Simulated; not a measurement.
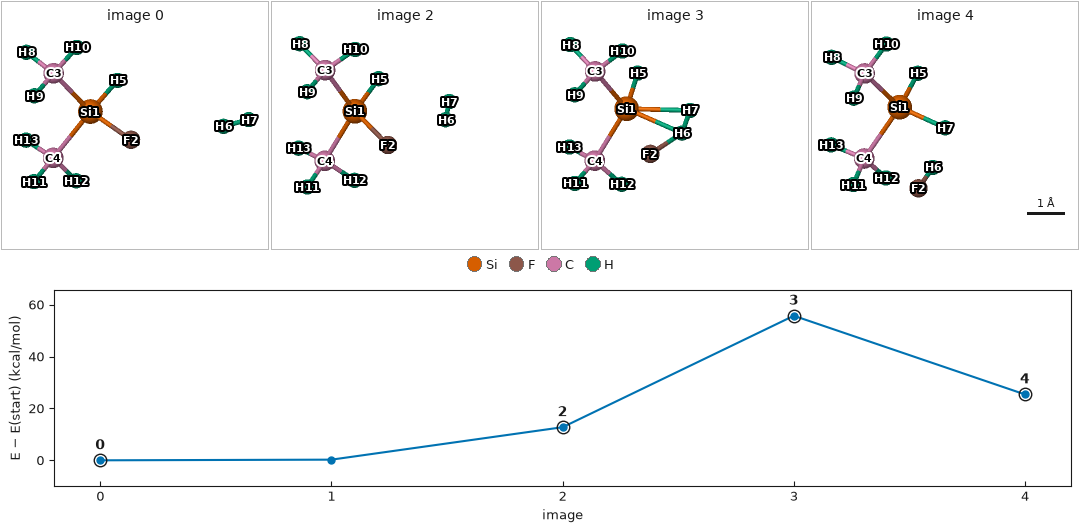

NEB run on C$_{2}$H$_{9}$FSi, made up of C$_{2}$H$_{7}$FSi and H$_{2}$. Images are numbered from 0 (start) to 4 (end). A ball-and-stick model, seen from a free direction.

All numbers below come from RKS wB97X-V/def2-SVP.

The input:
```yaml
crystal:
  periodic: [false, false, false]
  atoms:
    - {symbol: Si, position_ang: [-0.124497, 0.071815, 0.117078]}
    - {symbol: F, position_ang: [1.432927, -0.146037, -0.230016]}
    - {symbol: C, position_ang: [-0.908783, -1.598279, 0.321411]}
    - {symbol: C, position_ang: [-0.887937, 1.062164, -1.254944]}
    - {symbol: H, position_ang: [-0.167293, 0.830041, 1.396172]}
    - {symbol: H, position_ang: [3.297286, 0.753491, 1.326667]}
    - {symbol: H, position_ang: [3.741261, 1.055049, 1.846130]}
    - {symbol: H, position_ang: [-1.961870, -1.494388, 0.597504]}
    - {symbol: H, position_ang: [-0.857351, -2.173554, -0.606405]}
    - {symbol: H, position_ang: [-0.410067, -2.171083, 1.106534]}
    - {symbol: H, position_ang: [-0.836234, 0.524073, -2.204793]}
    - {symbol: H, position_ang: [-0.377212, 2.020053, -1.376800]}
    - {symbol: H, position_ang: [-1.940230, 1.266657, -1.038437]}
basis:
  gaussian: {orbitals: def2-SVP}
hamiltonian: {xc: {name: wB97X-V}}
neb:
  images: 3
  climbing: true
  max_iterations: 40
  initial_path: idpp
  max_displacement: 0.05
  final_atoms:
    - {symbol: Si, position_ang: [-0.087679, 0.403515, 0.685317]}
    - {symbol: F, position_ang: [2.443664, -0.717187, -1.217399]}
    - {symbol: C, position_ang: [-0.604213, -1.388986, 0.698696]}
    - {symbol: C, position_ang: [-0.575795, 1.281787, -0.886416]}
    - {symbol: H, position_ang: [-0.614262, 1.118271, 1.880177]}
    - {symbol: H, position_ang: [2.197322, -0.269835, -0.439425]}
    - {symbol: H, position_ang: [1.412206, 0.469401, 0.823263]}
    - {symbol: H, position_ang: [-1.690459, -1.477705, 0.618138]}
    - {symbol: H, position_ang: [-0.154584, -1.921693, -0.142743]}
    - {symbol: H, position_ang: [-0.292010, -1.882924, 1.621329]}
    - {symbol: H, position_ang: [-0.126292, 0.790855, -1.752942]}
    - {symbol: H, position_ang: [-0.246617, 2.323057, -0.875268]}
    - {symbol: H, position_ang: [-1.661283, 1.271443, -1.012627]}
```

Run as
```bash
dft run in.yaml --threads 4 --pin off --events-out ev --progress --plain --max-ram 9574MiB
```

Read off the barrier and say what moves.

Breaking: H6–H7 (0.75 → 0.96 at the top → 1.66 Å), Si1–F2 (1.61 → 1.98 at the top → 3.36 Å). Forming: F2–H6 (2.59 → 1.21 at the top → 0.93 Å), Si1–H7 (4.35 → 1.74 at the top → 1.51 Å). The highest point, image 3, lies 55.7 kcal/mol above the start and 30.3 kcal/mol above the end; the end is at +25.4 kcal/mol relative to the start. The band converged in 32 iterations. The largest component of the band force went from 4.5 to 0.044 eV/Å. The climbing image converged on the top of the path. The largest force component is 1.05 eV/Å at the start and 0.34 eV/Å at the end; unless such forces sit on atoms held in place, that end is no minimum, and the barrier measured from it can be far off.

Limits of the set-up: the start holds two separate molecules, 2.6 Å apart at their closest, whose relative position is a soft coordinate.

The run took 12 min on 4 threads of AMD EPYC (shared host).
